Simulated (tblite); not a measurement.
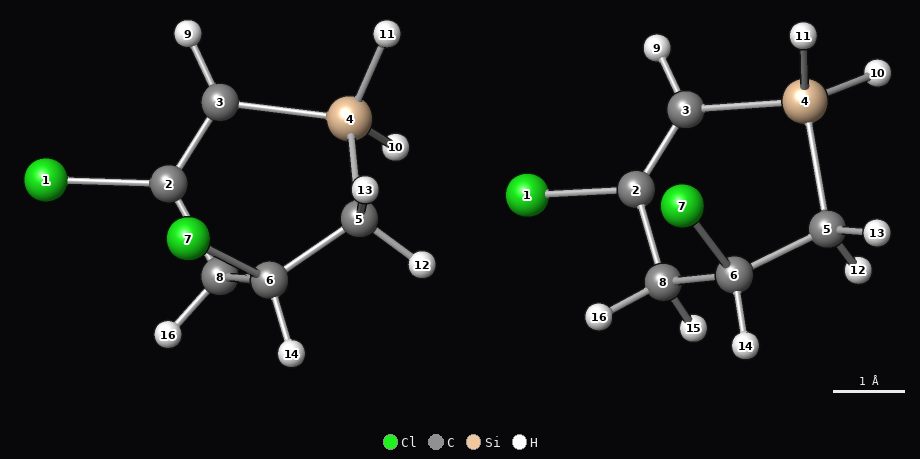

Two geometries of C₅H₈Cl₂Si, drawn at one scale. One is the start of a relaxation, the other its converged end. The picture is a ball-and-stick view, seen at a tilt.

The calculation used GFN2-xTB geometry optimisation, gas phase in tblite. 

### Which of the two is the end point?

The right one is the relaxed one. H10 moves most after the best rigid fit: 1.26 Å. By element the largest moves are H 1.26 Å, Cl 0.88 Å, Si 0.46 Å, C 0.39 Å. Some distances before and after: Si4–Cl7 3.756 → 3.195 Å, Si4–C8 2.878 → 3.245 Å, C2–C3 1.356 → 1.323 Å, Si4–H10 1.437 → 1.467 Å. Bond angles that change, for instance: Cl1–C2–C8 121.1° → 112.4°, C3–C2–C8 118.6° → 127.2°, C2–C3–Si4 115.0° → 121.9°. Among other motions, torsion angles change about Si4–C5 by about 60°, C3–Si4 by about 40°, C5–C6 by about 40°. After 80 geometry steps the energy has fallen by 8.72 kcal/mol.

Cost: the GFN2-xTB geometry optimisation behind this (16 atoms in its input) took 0.68 s (wall time) on one thread of AMD EPYC 9R45, with a peak memory of 0.18 GiB. The host was shared with other jobs.
